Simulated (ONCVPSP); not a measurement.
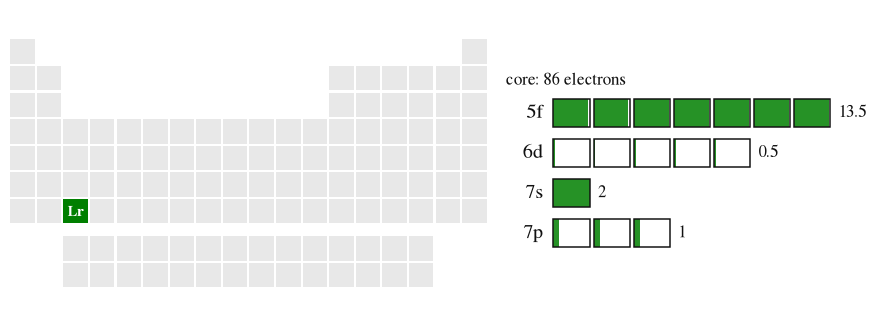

*Left, the place of lawrencium in the periodic table; right, the valence shells of the reference configuration: a box for each of the 2l + 1 orbitals, shaded by the share of the shell that is filled, with the electron count at the right.*

Pseudopotential generation, with input and output: Lr

- system: lawrencium (Lr, Z = 103), core [Rn], reference valence 5f13.5 6d0.5 7s2 7p1, valence charge 17.
- method: ONCV potential, PBE, fully relativistic, made with ONCVPSP 4.0.1

Input file:
```
# ATOM AND REFERENCE CONFIGURATION
# atsym  z   nc   nv     iexc    psfile
  Lr 103.00   15    4        4      upf
#
#   n    l    f
    1    0    2.00
    2    0    2.00
    2    1    6.00
    3    0    2.00
    3    1    6.00
    3    2   10.00
    4    0    2.00
    4    1    6.00
    4    2   10.00
    4    3   14.00
    5    0    2.00
    5    1    6.00
    5    2   10.00
    6    0    2.00
    6    1    6.00
    5    3   13.50
    6    2    0.50
    7    0    2.00
    7    1    1.00
#
# PSEUDOPOTENTIAL AND OPTIMIZATION
# lmax
    3
#
#   l,   rc,      ep,       ncon, nbas, qcut
    0    2.40    0.00    4    9    2.50
    1    3.20    0.00    3    8    3.10
    2    3.75    0.00    4    9    3.90
    3    1.25    0.00    3    8   13.60
#
# LOCAL POTENTIAL
# lloc, lpopt,  rc(5),   dvloc0
    3    5    1.25    0.00
#
# VANDERBILT-KLEINMAN-BYLANDER PROJECTORs
# l, nproj, debl
    0    2    2.80
    1    1    0.80
    2    2    2.70
    3    0    1.40
#
# MODEL CORE CHARGE
# icmod, fcfact, rcfact
    3    2.75    1.40
#
# LOG DERIVATIVE ANALYSIS
# epsh1, epsh2, depsh
   -2.00    5.00    0.02
#
# OUTPUT GRID
# rlmax, drl
    6.00    0.01
#
# TEST CONFIGURATIONS
# ncnf
    4
# nvcnf
#   n    l    f
    4
    5    3   14.00
    6    2    0.00
    7    0    2.00
    7    1    1.00
#
    4
    5    3   14.00
    6    2    0.00
    7    0    2.00
    7    1    0.00
#
    4
    5    3   14.00
    6    2    0.00
    7    0    1.00
    7    1    0.00
#
    4
    5    3   14.00
    6    2    0.00
    7    0    1.00
    7    1    2.00
#
```

Hardware: 1 CPU thread, shared host.

Launched with:
```bash
oncvpspr.x < Lr.dat > Lr.out
```

Output (extracts):
```
ONCVPSP  (Optimized Norm-Conservinng Vanderbilt PSeudopotential)
relativistic version 4.0.1

#   n    l    f        energy (Ha)
    1    0    2.00    -5.6540034D+03
    2    0    2.00    -1.1046215D+03
    2    1    6.00    -8.1629688D+02    -1.0678925D+03
    3    0    2.00    -2.8852363D+02
    3    1    6.00    -2.1235524D+02    -2.7203353D+02
    3    2   10.00    -1.7671431D+02    -1.8786469D+02
    4    0    2.00    -7.8266342D+01
    4    1    6.00    -5.4222975D+01    -7.0638642D+01
    4    2   10.00    -3.9777443D+01    -4.2628506D+01
    4    3   14.00    -2.3695565D+01    -2.4501378D+01
    5    0    2.00    -1.8461004D+01
    5    1    6.00    -1.0912535D+01    -1.5273946D+01
    5    2   10.00    -5.7232551D+00    -6.3604439D+00
    6    0    2.00    -2.7657307D+00
    6    1    6.00    -1.0943397D+00    -1.7913769D+00
    5    3   13.50    -5.6362802D-01    -6.6318936D-01
    6    2    0.50    -1.1680872D-01    -1.4987668D-01
    7    0    2.00    -2.5291680D-01
    7    1    1.00    -6.2896228D-02    -1.0588223D-01

Reference configufation results
  iterations    35
  all-electron total energy (Ha)   -3.77852549D+04

Begin loop to  construct optimized pseudo wave functions
and semi-local pseudopoentials for all angular momenta

   Wellstate for l =  0  n =  9 kap= -1
     eigenvalue =   2.5471
     asymptotic potential =   3.0471
     half-point radius =  4.0389

Calculating optimized projector #   1

 for l=   0

    Fraction of norm inside rc  0.217351
    Optimizing pswf for qcut=   2.49 a_B^-1,  ecut=   3.10 Ha
    Residual kinetic energy error=  6.47D-04 Ha
 ERROR pspot:  first pseudo wave function has node,          program will stop
 ERROR pspot: try changing psp parameters for this l
```

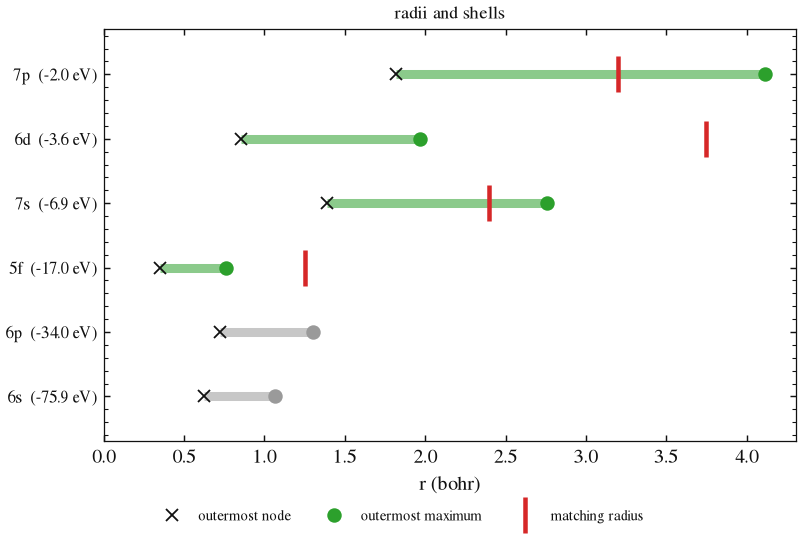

*Outer shells of the all-electron reference atom: each bar runs from the outermost node (or the nucleus) to the outermost maximum of u(r); the tick is the radius chosen for the pseudo-wave. Shells without a tick have no pseudo-wave of their own. Levels, nodes and maxima are from ld1.x, scalar-relativistic.*

- Radii against the shells: 5f: 1.25 bohr, outside the maximum; 7s: 2.40 bohr, between node and maximum; 6d: 3.75 bohr, outside the maximum; 7p: 3.20 bohr, between node and maximum.

Outcome:

| quantity | value |
| --- | --- |
| outcome | ended with an error |
| wall time | 0.69 s |

Diagnosis:

The generator stopped with the message “ERROR pspot: first pseudo wave function has node, program will stop”. In words: the optimised pseudo-wave of the first projector has a node, so the radial equation cannot be inverted for a potential. It was at work on the s channel when it stopped.
